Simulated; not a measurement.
System: CH4F2OSi···H3Si···H3O.

```yaml
atoms:
  - { symbol: Si, position_ang: [-0.4291, 0.5842, 0.0554] }
  - { symbol: Si, position_ang: [1.5842, -0.3854, -1.2104] }
  - { symbol: F, position_ang: [-1.9487, 0.2826, -0.4369] }
  - { symbol: F, position_ang: [-0.0752, 1.6700, -1.1357] }
  - { symbol: C, position_ang: [-0.3026, 1.7921, 1.4696] }
  - { symbol: H, position_ang: [-0.7835, -1.9327, 0.1070] }
  - { symbol: O, position_ang: [-0.3229, -0.8816, 1.0619] }
  - { symbol: H, position_ang: [-0.0869, -1.2976, -1.1267] }
  - { symbol: O, position_ang: [-0.8250, -2.2131, -0.8929] }
  - { symbol: H, position_ang: [2.2330, -1.7187, -1.0344] }
  - { symbol: H, position_ang: [2.3060, 0.5345, -0.2805] }
  - { symbol: H, position_ang: [1.7775, 0.0845, -2.6030] }
  - { symbol: H, position_ang: [-0.8772, 1.4834, 2.3470] }
  - { symbol: H, position_ang: [-0.6464, 2.7782, 1.1553] }
  - { symbol: H, position_ang: [0.7423, 1.8902, 1.7778] }
  - { symbol: H, position_ang: [-0.6545, -0.7558, 1.9551] }
  - { symbol: H, position_ang: [-1.6911, -1.9152, -1.2084] }
```

A transition-state structure; geometry: PBE0-D4/def2-TZVP.

Computed with an electronic-structure code, RKS PBE0-D4/def2-TZVPP.

Question: Predict the electron density and electron localisation function between the atoms.

Answer: Si–F (1.65 Å): the density is about 1 e/Å³ at the midpoint; the ELF peaks at about 0.85 in the valence shell of F, 0.5 Å from its nucleus, and is about 0.55 at the midpoint.
Si–O (1.78 Å): ρ is about 0.9 e/Å³ halfway; the ELF peaks at about 0.90 between the atoms, as expected for a polar covalent bond.

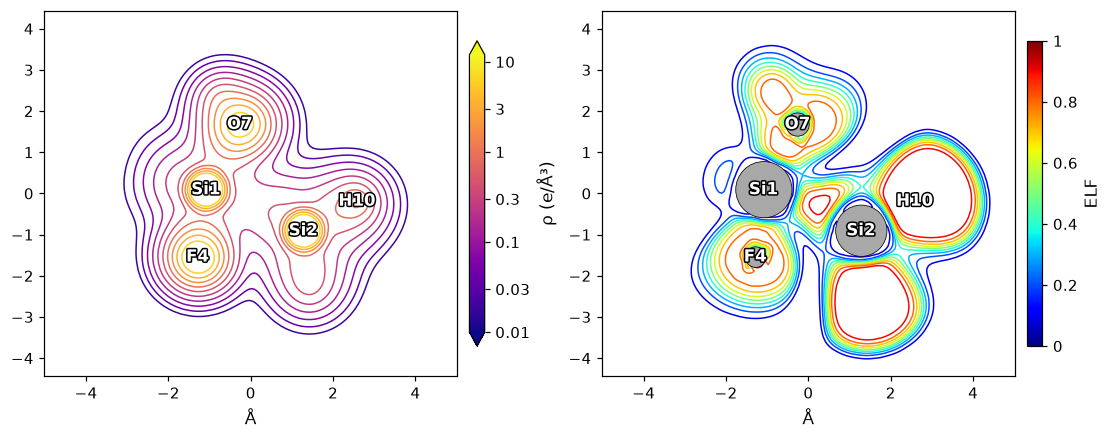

Computed electron density and electron localisation function on the plane of atoms F4, Si1 and O7, in this order. Grey discs cover the atomic cores in the ELF map. 

The PBE0-D4/def2-TZVPP run behind this (17 atoms in its input) needed 8 s (wall time) on one NVIDIA H100 GPU, with 4 threads of AMD EPYC 7R13. Command: `dft run in.yaml --threads 4 --pin off --events-out ev --progress --plain --max-ram 46080MiB --backend cuda --devices 0, --max-vram 37GiB`. The host and GPU were shared with other jobs. The program was a development build.
